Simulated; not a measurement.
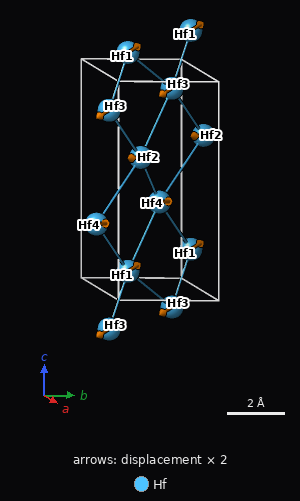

This is a relaxation of crystalline Hf (built on the iodine_64 type) (coarse preliminary run). The starting structure is drawn; orange arrows show the displacements (the part carried along by the change of the cell is left out), magnified 2 times.

Style: ball-and-stick. Shown: the cell of the calculation, slightly off an axis.

Case: iodine type (Cmce, No. 64).

Level of theory: DFT PBEsol, scalar-relativistic, plane waves, PAW.

The input:
```yaml
crystal:
  lattice:
    - [2.970682992, -1.9633942036, 0.0]
    - [2.970682992, 1.9633942036, 0.0]
    - [0.0, 0.0, 8.0091742694]
  atoms:
    - { symbol: Hf, position: [0.85, 0.15, 0.117] }
    - { symbol: Hf, position: [0.65, 0.35, 0.617] }
    - { symbol: Hf, position: [0.15, 0.85, 0.883] }
    - { symbol: Hf, position: [0.35, 0.65, 0.383] }
basis:
  ecutwfc: 420
kpoints:
  mp_grid: { grid: [6, 6, 2] }
hamiltonian:
  xc: pbesol
scf:
  occupations: { method: gaussian, width: 0.1 }
  lower_state_search: "off"
output:
  forces: true
  stress: true
  eigenvalues: true
relax:
  adjacent_minimum: "off"
  f_tol: 0.04
  max_steps: 70
  cell: { stress_tol: 0.4 }
```

Question: What happened in the run?

Answer: The energy falls by 5.156 eV per cell of the calculation in 7 accepted moves (8 points after the start). Largest force component: 5.2 eV/Å at the start, 0.0059 eV/Å at the end. The pressure goes from 2.70 to 0.07 GPa. At 1 point the geometry stayed and the basis and grid were re-selected for the new cell (energy shift of 4.8 meV per cell of the calculation at most each time). The largest moves relative to the cell, 0.44 Å, are those of Hf1, Hf2, Hf3 and Hf4. Hf3 goes roughly along [1 −1 0]. The volume changes by −7.5 %, with a = b 3.561 → 3.107 Å (−12.7 %), c 8.009 → 8.948 Å (+11.7 %), γ 66.9° → 89.7°. Near-neighbour distances that change, for instance: Hf1–Hf3 2.214 → 3.128 Å, Hf1–Hf4 3.656 → 3.140 Å, Hf1–Hf3 (another image) 3.599 → 3.140 Å, Hf1–Hf1 3.561 → 3.107 Å. Among the angles between lasting bonds that change: Hf3–Hf1–Hf4 105.2° → 91.2°, Hf3–Hf1–Hf4 167.0° → 179.9°, Hf3–Hf1–Hf4 169.5° → 180.0°. The space group (tolerance 0.01 Å) goes from Cmce (No. 64) to Fmmm (No. 69). The run took of the order of 90 core-seconds on a shared host.

Limits of the set-up: the k-point mesh is coarse for a cell with partly filled bands.
